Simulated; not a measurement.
# Simulated STM of Ag(100)-(3x1)-P, top site, part 2 of 3

What would an STM show on Ag(100)-(3x1)-P, top site at several biases?

Plane-wave DFT, PBEsol, built-in PAW (the session's first sound run).

So far, work function, upper face (eV): step 2 (relaxation) 5.20.

### 3. Band densities for the images

This step: plane-wave DFT, PBEsol, built-in PAW; Tersoff-Hamann images.

In the Tersoff-Hamann model the current follows the density of the states between the Fermi level and the bias, at the tip's place. That density is a faint tail, so the mesh is dense, empty bands are added and converged tightly, and narrow windows give the spectrum.

The input, input.yaml:

```yaml
crystal:
  lattice:
    - [8.6762002052, 0.0, 0.0]
    - [0.0, 2.8920667351, 0.0]
    - [0.0, 0.0, 25.7049058349]
  atoms:
    - { symbol: Ag, position: [0.16666667, 0.5, 0.3306761773] }
    - { symbol: Ag, position: [0.5, 0.5, 0.3306761773] }
    - { symbol: Ag, position: [0.83333333, 0.5, 0.3306761773] }
    - { symbol: Ag, position: [0.0, 0.0, 0.4102329753] }
    - { symbol: Ag, position: [0.33333333, 0.0, 0.4102329753] }
    - { symbol: Ag, position: [0.66666667, 0.0, 0.4102329753] }
    - { symbol: Ag, position: [0.168408363, 0.5, 0.4869063635] }
    - { symbol: Ag, position: [0.5, 0.5, 0.490775719] }
    - { symbol: Ag, position: [0.831591637, 0.5, 0.4869063635] }
    - { symbol: Ag, position: [0.0, 0.0, 0.562605337] }
    - { symbol: Ag, position: [0.3299428732, 0.0, 0.5671932266] }
    - { symbol: Ag, position: [0.6700571268, 0.0, 0.5671932266] }
    - { symbol: P, position: [0.0, 0.0, 0.6527061364] }
kpoints:
  mp_grid: { grid: [8, 20, 1] }
hamiltonian:
  xc: pbesol
scf:
  occupations: { method: fermi_dirac, width: 0.05 }
  convergence: { dr2_threshold: 1.0e-09 }
  n_extra_bands: 26
efield:
  axis: 3
  dipole_correction: true
  ramp_position: 0.97
  ramp_width: 0.06
output:
  band_densities:
    - { e_range: [-0.2, 0] }
    - { e_range: [-0.7, 0] }
    - { e_range: [-1.5, 0] }
    - { e_range: [0, 0.2] }
    - { e_range: [0, 0.7] }
    - { e_range: [0, 1.5] }
    - { e_range: [-2.0, -1.8] }
    - { e_range: [-1.8, -1.6] }
    - { e_range: [-1.6, -1.4] }
    - { e_range: [-1.4, -1.2] }
    - { e_range: [-1.2, -1.0] }
    - { e_range: [-1.0, -0.8] }
    - { e_range: [-0.8, -0.6] }
    - { e_range: [-0.6, -0.4] }
    - { e_range: [-0.4, -0.2] }
    - { e_range: [0.2, 0.4] }
    - { e_range: [0.4, 0.6] }
    - { e_range: [0.6, 0.8] }
    - { e_range: [0.8, 1.0] }
    - { e_range: [1.0, 1.2] }
    - { e_range: [1.2, 1.4] }
    - { e_range: [1.4, 1.6] }
    - { e_range: [1.6, 1.8] }
    - { e_range: [1.8, 2.0] }
  band_residual_tolerance: 0.0001
  dos: { projected: true, e_range: [-5, 4] }
  write_potential: true
  write_density: true
  volumetric_format: npy
```

Launch:

```bash
$ dft run input.yaml --threads 4 --pin off --max-ram 12288MiB --backend cpu --events-out ev --progress --plain --runs-dir out
```

Numbers of over 12 decimals in the logs are rounded to 6 here.

What it wrote:

```text
[...]
Crystal: 13 atoms, lattice volume = 644.991 Å³
Basis set: ecut = 420 eV, 12637 PW (Γ)
Bands: 143, of which v1, the nominal top of the filled ones, is band 117 counted from 1 (116 counted from 0)
Symmetry: 4 space group operations
[...]
k-points: 55 of 160
[...]
SCF iter   1: F=—  HF=-91002.145801 eV  |F-HF|=—  |Δ(HF+E_count)|=         —  Δρ=5.49e-3  dr2=6.02e-1  ethr=1.77e-3  p=-0.130 e·Å  D=-3.63e-2 V/Å  ΔV_dip=0.93 eV  dr2_dipole=2.01e-1  V_vac-E_F(+/−)=5.22/4.29 eV  ⟨swp⟩=7.6  Hψ=33771  notcnv=0  defer=590
[...]
SCF iter  11: F=-91002.093601 eV  HF=-91002.093601 eV  |F-HF|=9.90e-10  |Δ(HF+E_count)|=   1.60e-9  Δρ=1.97e-7  dr2=3.64e-10  ethr=1.00e-12  p=-0.109 e·Å  D=-3.05e-2 V/Å  ΔV_dip=0.78 eV  dr2_dipole=7.18e-11  V_vac-E_F(+/−)=5.19/4.41 eV  ⟨swp⟩=20.8  Hψ=42582  notcnv=0
SCF 1 converged in 11 iterations: F = -91002.093601 eV  dr2 = 3.64e-10
[...]
SCF converged after 11 iterations
Free energy (F): -91002.093601 eV
[...]
Internal energy: -91002.061017 eV  (E = F + TS)
E sigma→0 (E₀):  -91002.077309 eV
Entropy (-TS):   -0.032584 eV (-2.506 meV/atom)
Fermi energy:    2.526018 eV
Dipole field:    D = -0.030510 V/Å  (p = -0.108752 e·Å, saw-weighted, corrected)
Work function:   Φ+ = 5.1951 eV   Φ− = 4.4108 eV
[...]
--- Band table (eV; the first three rows and the last of 55) ---
  k-point 0: bands = [... 113 lower, -0.2942, -0.2413, -0.0094, 1.1718, 1.2866, 2.3254, 2.7109, 3.3705, ... 22 higher]
  k-point 1: bands = [... 113 lower, -0.1657, -0.0700, 0.1494, 1.2585, 1.3533, 2.4024, 2.7708, 3.4531, ... 22 higher]
  k-point 2: bands = [... 113 lower, 0.0479, 0.2378, 0.4458, 1.4882, 1.5318, 2.6192, 2.9438, 3.6824, ... 22 higher]
  k-point 54: bands = [... 113 lower, 2.6514, 2.8879, 3.0449, 3.6219, 3.6301, 3.6566, 3.6834, 4.8274, ... 22 higher]
--- Band densities, each state counted as filled ---
  window                                       electrons  max residual (eV)  cut levels
  e_range: [-0.2, 0]                            0.787500             3.1e-6           0
  e_range: [-0.7, 0]                            3.137500             3.1e-6           0
  e_range: [-1.5, 0]                            6.500000             3.1e-6           0
  e_range: [0, 0.2]                             0.900000             2.1e-5           0
  e_range: [0, 0.7]                             3.400000             2.4e-5           0
  e_range: [0, 1.5]                             6.812500             4.9e-5           0
  e_range: [-2, -1.8]                           0.750000             1.1e-6           0
  e_range: [-1.8, -1.6]                         0.625000             1.1e-6           0
  e_range: [-1.6, -1.4]                         0.700000             1.1e-6           0
  e_range: [-1.4, -1.2]                         0.875000             1.3e-6           0
  e_range: [-1.2, -1]                           0.887500             1.0e-6           0
  e_range: [-1, -0.8]                           0.750000             1.1e-6           0
  e_range: [-0.8, -0.6]                         0.850000             2.1e-6           0
  e_range: [-0.6, -0.4]                         0.862500             2.3e-6           0
  e_range: [-0.4, -0.2]                         1.012500             2.1e-6           0
  e_range: [0.2, 0.4]                           1.337500             2.2e-5           0
  e_range: [0.4, 0.6]                           0.737500             2.2e-5           0
  e_range: [0.6, 0.8]                           0.950000             4.9e-5           0
  e_range: [0.8, 1]                             0.787500             4.5e-5           0
  e_range: [1, 1.2]                             0.962500             3.5e-5           0
  e_range: [1.2, 1.4]                           0.862500             3.5e-5           0
  e_range: [1.4, 1.6]                           0.600000             3.0e-5           0
  e_range: [1.6, 1.8]                           0.912500             3.2e-5           0
  e_range: [1.8, 2]                             0.800000             3.2e-5           0
```

Elapsed: 4.5 min, on 4 threads of Arm Neoverse V1, shared host; peak memory 5.3 GiB.

Numbers from this step:

| Item | Value |
| --- | --- |
| energy at zero smearing | -91002.0773 eV |
| work function, upper face | 5.195 eV |
| work function, lower face | 4.411 eV |
| dipole along the normal | -0.1088 e·Å |
| decay constant at -0.2 V | 1.337 Å⁻¹ |
| decay constant at -0.7 V | 1.328 Å⁻¹ |
| decay constant at -1.5 V | 1.354 Å⁻¹ |
| decay constant at +0.2 V | 1.355 Å⁻¹ |
| decay constant at +0.7 V | 1.311 Å⁻¹ |
| decay constant at +1.5 V | 1.214 Å⁻¹ |
| step between the vacuum levels | 0.7843 eV |

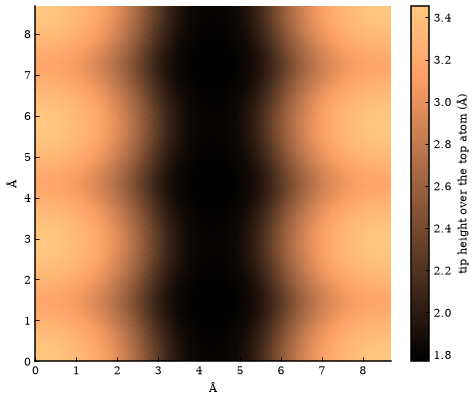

Tip height over the top atom over a1 and a2. Constant current at the density 4.351e-05 e/Å^3, sample bias +0.7 V. The cell is repeated, with its origin at the lower left corner.

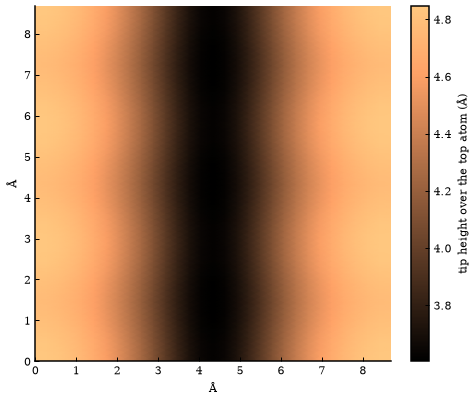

Tip height over the top atom over a1 and a2. Constant current at the density 2.321e-06 e/Å^3, sample bias +1.5 V. The cell is repeated, with its origin at the lower left corner.

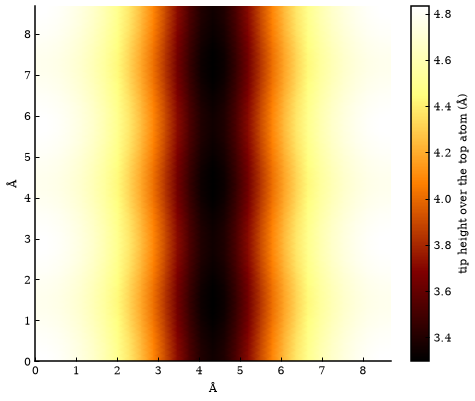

Tip height over the top atom over a1 and a2. Constant current at the density 1.648e-07 e/Å^3, sample bias -0.2 V. The cell is repeated, with its origin at the lower left corner.

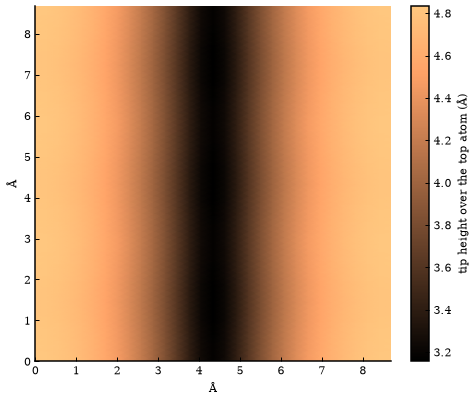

Tip height over the top atom over a1 and a2. Constant current at the density 1.477e-06 e/Å^3, sample bias -1.5 V. The cell is repeated, with its origin at the lower left corner.

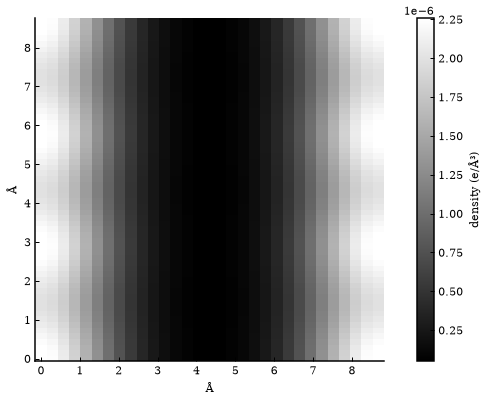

Density over a1 and a2. Constant height 4.5 Å over the top atom, sample bias -0.7 V. The cell is repeated, with its origin at the lower left corner.

The local density of states 4 A over the top atom by energy, zero at the Fermi level; values in e/(Å³ eV):

| energy (eV) | mean over the cell | over P (atom 13) |
| --- | --- | --- |
| -1.90 | 1.6e-6 | 4.8e-6 |
| -1.70 | 1.3e-6 | 3.7e-6 |
| -1.50 | 2.7e-6 | 7.7e-6 |
| -1.30 | 2.6e-6 | 6.8e-6 |
| -1.10 | 3.3e-6 | 8.6e-6 |
| -0.90 | 3.3e-6 | 8.7e-6 |
| -0.70 | 2.4e-6 | 6.4e-6 |
| -0.50 | 4.8e-6 | 1.3e-5 |
| -0.30 | 7.2e-6 | 2.2e-5 |
| -0.10 | 3.1e-6 | 8.6e-6 |
| 0.10 | 4.9e-6 | 1.7e-5 |
| 0.30 | 5.6e-6 | 1.7e-5 |
| 0.50 | 3.3e-6 | 7.5e-6 |
| 0.70 | 3.6e-6 | 9.9e-6 |
| 0.90 | 6.8e-6 | 1.9e-5 |
| 1.10 | 6.2e-6 | 1.6e-5 |
| 1.30 | 5.4e-6 | 1.4e-5 |
| 1.50 | 7.3e-6 | 1.8e-5 |
| 1.70 | 7.8e-6 | 1.7e-5 |
| 1.90 | 9.4e-6 | 2.1e-5 |

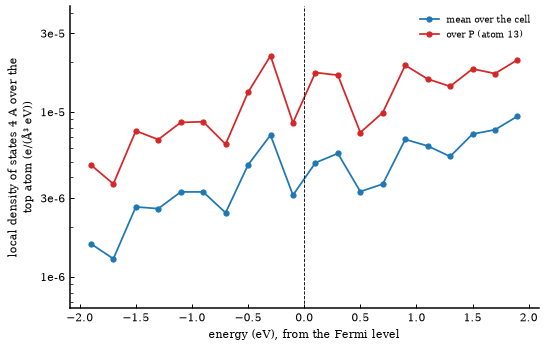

Local density of states 4 A over the top atom, plotted against energy.

States from 0 to 0.2 eV. The planar mean of the window's density by height over the top atom:

| height over the top atom (Å) | planar mean of the window's density (e/Å³) |
| --- | --- |
| 1.50 | 9.0e-4 |
| 1.75 | 4.7e-4 |
| 2.00 | 2.4e-4 |
| 2.25 | 1.2e-4 |
| 2.50 | 6.0e-5 |
| 2.75 | 3.0e-5 |
| 3.00 | 1.5e-5 |
| 3.25 | 7.6e-6 |
| 3.50 | 3.8e-6 |
| 3.75 | 1.9e-6 |
| 4.00 | 9.8e-7 |
| 4.25 | 5.0e-7 |
| 4.50 | 2.5e-7 |
| 4.75 | 1.3e-7 |
| 5.00 | 6.7e-8 |
| 5.25 | 3.5e-8 |
| 5.50 | 1.8e-8 |
| 5.75 | 9.4e-9 |
| 6.00 | 4.9e-9 |
| 6.25 | 2.6e-9 |
| 6.50 | 1.4e-9 |
| 6.75 | 7.5e-10 |
| 7.00 | 4.2e-10 |

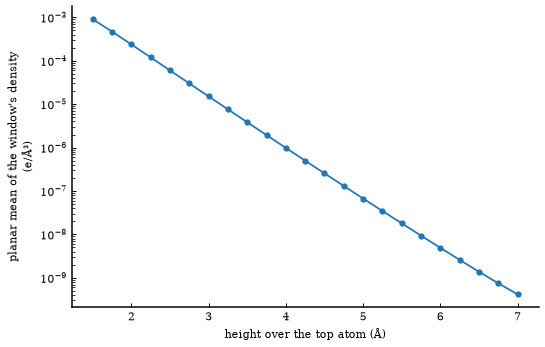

Planar mean of the window's density against height over the top atom.

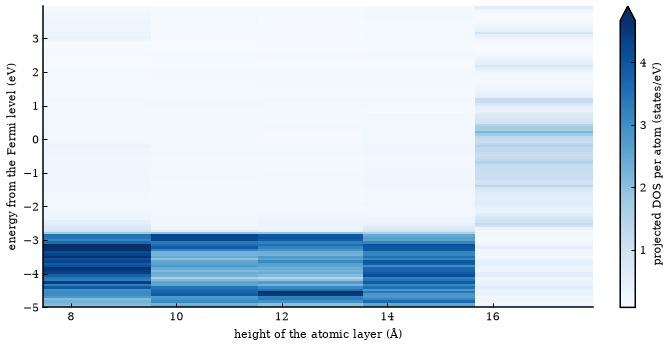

Projected DOS per atom over height of the atomic layer and energy from the Fermi level. Layers: Ag3 Ag3 Ag3 Ag3 P from below.

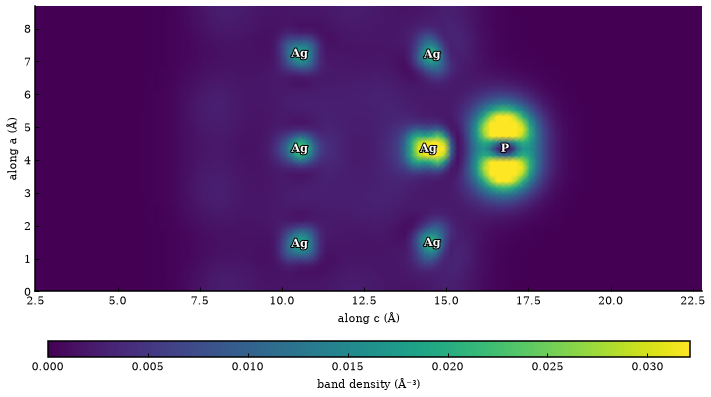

Band density in the ca plane at fractional y = 0.000, with atoms of Ag and P within 0.2 Å of it. The map starts off the cell's origin, so that atoms lie inside it. The far vacuum is left out of the map.

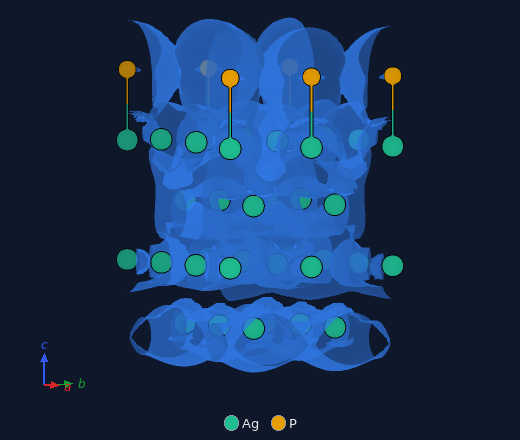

Surface of band density = 0.0021 Å⁻³, which holds about 70 % of the integral of its size. 1×2×1 cells are drawn.

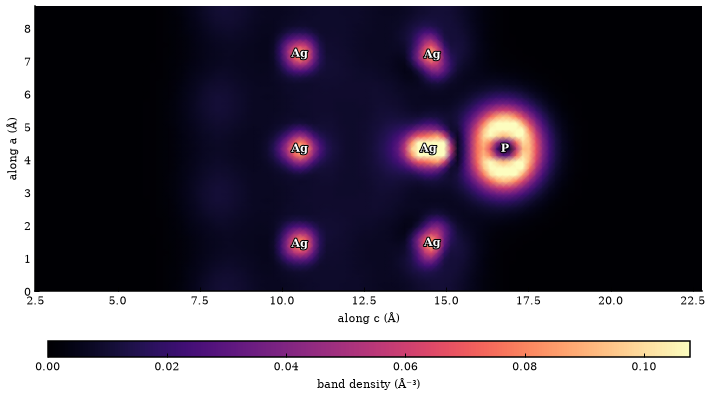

Band density in the ca plane at fractional y = 0.000, with atoms of Ag and P within 0.2 Å of it. The map starts off the cell's origin, so that atoms lie inside it. The far vacuum is left out of the map.

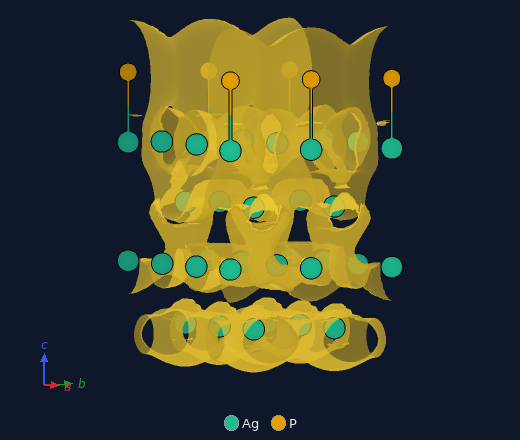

Surface of band density = 0.0084 Å⁻³, which holds about 70 % of the integral of its size. 1×2×1 cells are drawn.

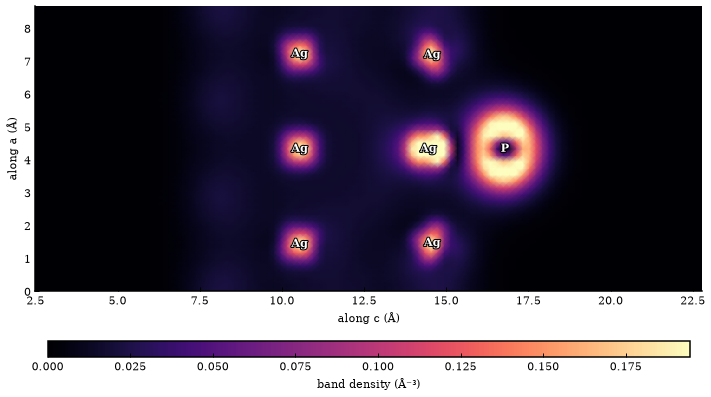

Band density in the ca plane at fractional y = 0.000, with atoms of Ag and P within 0.2 Å of it. The map starts off the cell's origin, so that atoms lie inside it. The far vacuum is left out of the map.

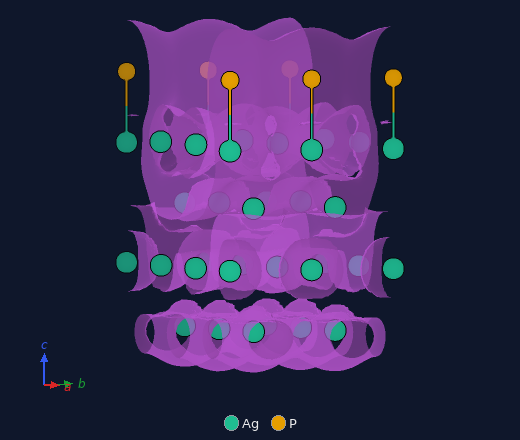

Surface of band density = 0.017 Å⁻³, which holds about 70 % of the integral of its size. 1×2×1 cells are drawn.

By hand: a state at energy E under a flat barrier decays with κ = 0.512 √(barrier in eV) Å⁻¹. For the window at +0.2 V the mean barrier is 5.20 − (+0.10) = 5.10 eV, so κ = 1.16 Å⁻¹ for states at the zone centre; the fit gives 1.36 Å⁻¹. It is larger, as for states with momentum along the surface, which decay faster.

Over the biases and setpoints the corrugation runs from 1.1 to 2.0 Å.

### 4. Another functional: hamiltonian.xc = "pbe"

This step: plane-wave DFT, PBE, built-in PAW; Tersoff-Hamann images, but for the change named below.

The geometry is kept and the functional is PBE; other changes against the main runs: but for the change named below files.

input.yaml, the sections that differ from step 3:

```yaml
hamiltonian:
  xc: pbe
output:
  band_densities: [{ e_range: [-0.7, 0] }, { e_range: [0, 0.7] }]
  write_potential: true
  write_density: true
  volumetric_format: npy
# crystal, kpoints, scf, efield: as in step 3
```

What it wrote:

```text
[...]
Crystal: 13 atoms, lattice volume = 644.991 Å³
Basis set: ecut = 420 eV, 12637 PW (Γ)
Bands: 143, of which v1, the nominal top of the filled ones, is band 117 counted from 1 (116 counted from 0)
Symmetry: 4 space group operations
[...]
k-points: 55 of 160
[...]
SCF iter   1: F=—  HF=-91838.223033 eV  |F-HF|=—  |Δ(HF+E_count)|=         —  Δρ=1.33e-3  dr2=7.69e-2  ethr=1.77e-3  p=-0.130 e·Å  D=-3.63e-2 V/Å  ΔV_dip=0.93 eV  dr2_dipole=3.20e-2  V_vac-E_F(+/−)=5.11/4.17 eV  ⟨swp⟩=7.6  Hψ=33790  notcnv=0  defer=594
[...]
SCF iter  10: F=-91838.237586 eV  HF=-91838.237586 eV  |F-HF|=1.31e-10  |Δ(HF+E_count)|=   4.71e-9  Δρ=2.59e-7  dr2=8.14e-10  ethr=1.00e-12  p=-0.120 e·Å  D=-3.38e-2 V/Å  ΔV_dip=0.87 eV  dr2_dipole=1.54e-10  V_vac-E_F(+/−)=5.15/4.29 eV  ⟨swp⟩=16.8  Hψ=38916  notcnv=0
SCF 1 converged in 10 iterations: F = -91838.237586 eV  dr2 = 8.14e-10
[...]
SCF converged after 10 iterations
Free energy (F): -91838.237586 eV
[...]
Internal energy: -91838.205195 eV  (E = F + TS)
E sigma→0 (E₀):  -91838.221391 eV
Entropy (-TS):   -0.032392 eV (-2.492 meV/atom)
Fermi energy:    2.649657 eV
Dipole field:    D = -0.033767 V/Å  (p = -0.120362 e·Å, saw-weighted, corrected)
Work function:   Φ+ = 5.1540 eV   Φ− = 4.2860 eV
[...]
--- Band table (eV; the first three rows and the last of 55) ---
  k-point 0: bands = [... 113 lower, -0.1982, -0.1296, 0.1158, 1.3015, 1.4117, 2.4496, 2.8370, 3.4901, ... 22 higher]
  k-point 1: bands = [... 113 lower, -0.0599, 0.0433, 0.2649, 1.3862, 1.4769, 2.5259, 2.8967, 3.5718, ... 22 higher]
  k-point 2: bands = [... 113 lower, 0.1581, 0.3517, 0.5582, 1.6120, 1.6525, 2.7409, 3.0695, 3.7990, ... 22 higher]
  k-point 54: bands = [... 113 lower, 2.7764, 3.0075, 3.1585, 3.7665, 3.7686, 3.7973, 3.8353, 4.9881, ... 22 higher]
--- Band densities, each state counted as filled ---
  window                                       electrons  max residual (eV)  cut levels
  e_range: [-0.7, 0]                            3.212500             3.4e-6           0
  e_range: [0, 0.7]                             3.375000             3.1e-4           0
```

Elapsed: 4 min, on 4 threads; peak memory 5.3 GiB.

This step gave:

```yaml
energy_at_zero_smearing: -91838.2214 eV
work_function_upper_face: 5.154 eV
work_function_lower_face: 4.286 eV
dipole_along_the_normal: -0.1204 e·Å
decay_constant_at_minus_0p7_v: 1.323 Å⁻¹
decay_constant_at_plus_0p7_v: 1.302 Å⁻¹
step_between_the_vacuum_levels: 0.8680 eV
```

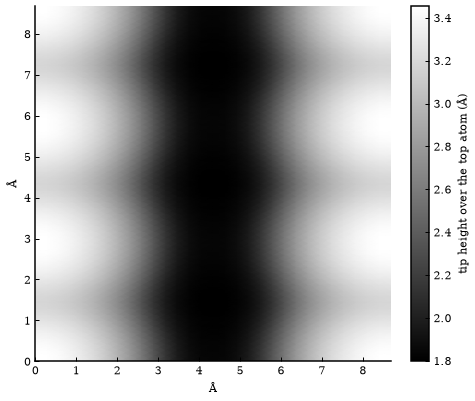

Tip height over the top atom over a1 and a2. Constant current at the density 4.590e-05 e/Å^3, sample bias +0.7 V. The cell is repeated, with its origin at the lower left corner.

The work function comes to 5.15 eV, -0.04 eV from the first level.

[end of part 2 of 3]

[Logs are printed without paths, hosts, clocks, repeated set-up lines and the standing remarks that a program may print on its own settings, such as how far it seeks lower states.]

[Hosts, paths, dates, database ids (printed as entryN), source tags and the programs' standing remarks are cut or masked in the printed files.]
